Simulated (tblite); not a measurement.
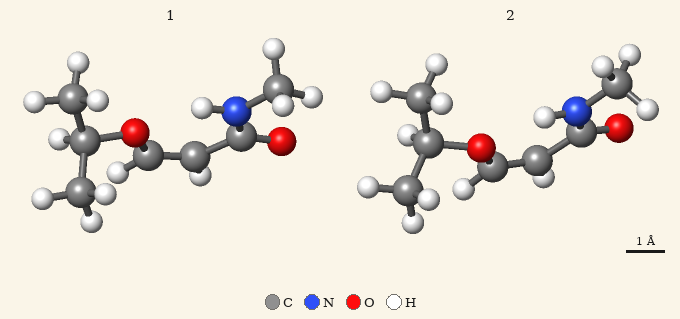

Two geometries of C$_{7}$H$_{13}$NO$_{2}$, drawn at one scale. One is the start of a relaxation, the other its converged end. A ball-and-stick model, seen from a free direction.

All numbers below come from GFN2-xTB geometry optimisation, gas phase in tblite 0.8.0. 

**Which geometry has the lower energy?**

Structure 1 is the relaxed one. Over 133 geometry steps the energy falls by 18.8 kJ/mol. The largest move after the best rigid fit is that of an H atom, 1.28 Å. Largest moves by element: H 1.28 Å, O 0.49 Å, C 0.36 Å, N 0.04 Å. Among the contacts that change: C–N 1.386 → 1.354 Å, C–O 1.367 → 1.351 Å, C–C 1.492 → 1.479 Å, C–H 1.100 → 1.087 Å. Among the angles between lasting bonds that change: C–O–C 113.4° → 117.1°, N–C–H 107.7° → 110.9°, O–C–H 111.5° → 108.8°. Groups turn about C–N by about 50°, C–O by about 30°.

Timing: the GFN2-xTB geometry optimisation behind this (23 atoms in its input) needed 1.8 s on one thread of Arm Neoverse N1, with a peak memory of 0.18 GiB. The host was shared, so the time is rough.
